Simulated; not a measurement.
Abstraction of H: C2H2Cl2Si + SiCl3 → C2HCl2Si + SiHCl3

Species: C2H2Cl2Si `C#C[SiH](Cl)Cl`, singlet; SiCl3 `Cl[Si](Cl)Cl`, doublet; C2HCl2Si `C#C[Si](Cl)Cl`, doublet; SiHCl3 (trichlorosilane) `Cl[SiH](Cl)Cl`, singlet. A radical takes H: the energy is the difference in strength between two Si–H bonds in different surroundings.

Shapes, held fixed at every level: PBE0-D4/def2-TZVP. Programs: an electronic-structure code. The zero-point and thermal change to 298 K, harmonic and unscaled (PBE0-D4/def2-TZVP), is -0.2 kJ/mol.

```tsv
level	kind	ΔH(298 K) (kJ/mol)	less CCSD(T)/CBS estimate
MP2/def2-TZVPP	perturbation theory	+8.9	+7.6
HF/def2-TZVPP	Hartree–Fock	+0.3	-1.0
SPW92/def2-TZVPP	LDA	-0.6	-1.9
PBE-D4/def2-TZVPP	GGA	+0.4	-0.9
r2SCAN-D4/def2-TZVPP	meta-GGA	-0.4	-1.7
CCSD/def2-SVP	coupled cluster or CI	0.0	-1.3
CCSD(T)/CBS estimate	coupled cluster or CI	+1.3	0.0
```

The highest level, CCSD(T)/CBS estimate, gives ΔH(298 K) = +1.3 kJ/mol; the levels span -0.6 to +8.9. That is about zero within the method's error. They disagree on the sign: 4 of 7 are positive. The column of differences is taken from that level and isn't an error. No measured value is set beside it here. Spin contamination: C2HCl2Si (⟨S²⟩ up to 0.80). Open shells run unrestricted. The CBS estimate extrapolates MP2 from def2-TZVPP and def2-QZVPP and adds CCSD(T) − MP2 in the triple-zeta set, cores frozen.

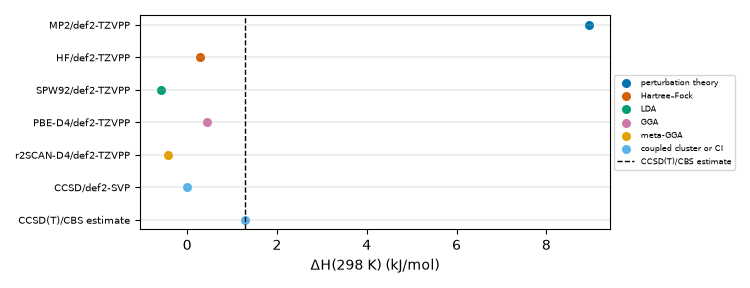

The values of the table, level by level.

Run times: 24 of the runs behind this (inputs of 4 to 7 atoms) took 0.6 s to 4.8 min of wall time each (median 6.3 s), on 2 to 4 threads of Arm Neoverse V2 (where recorded). Of these: PBE-D4/def2-TZVPP single point (4 runs), 1.1 to 6 s each; CCSD(T)/def2-TZVPP single point (4 runs), 17 s to 3.2 min each. Each time covers all that its run computed. Some hosts were shared with other jobs. The program was a development build.
